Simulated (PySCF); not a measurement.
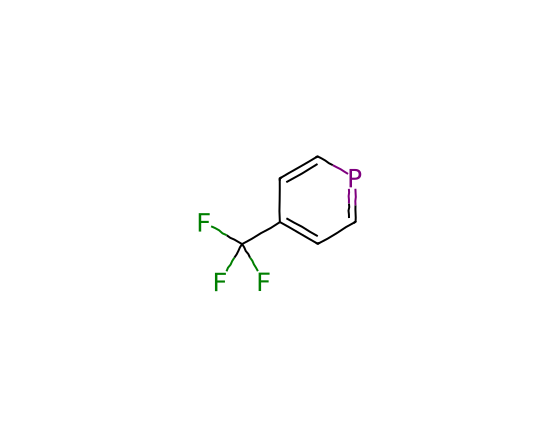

Structural formula above. The geometry was computed by an optimisation with GFN2-xTB. No frequency run is at hand to confirm it as a minimum.

What does the molecule look like in three dimensions?

Formula C6H4F3P. Its SMILES string is `FC(F)(F)c1ccpcc1`. Independent rings (smallest set): 1 of 6 members, 1 of them aromatic. Among its groups: C–F bond. Coordination: 1 C tetrahedral; 5 C trigonal planar; 1 P bent.

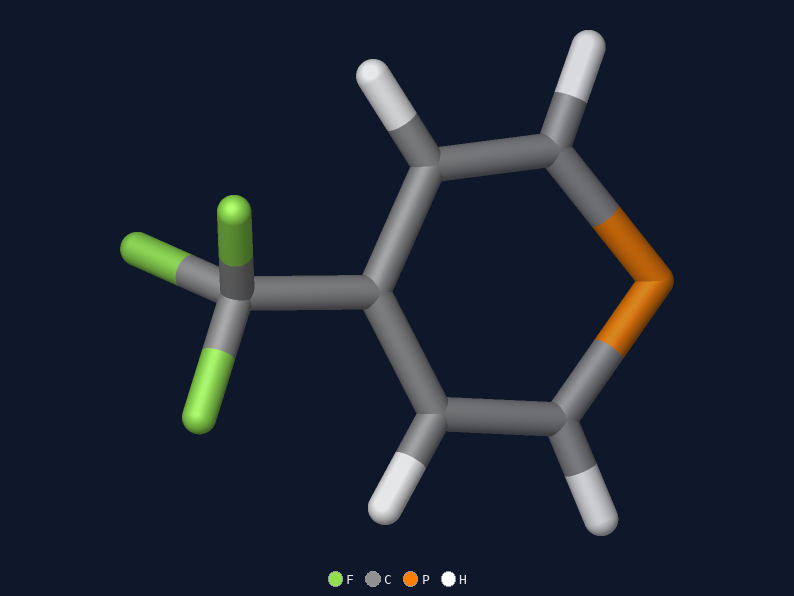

Run time: the TDDFT PBE0/def2-SVPD run behind this (14 atoms in its input) needed 40 s of wall time on one thread (processor not recorded).
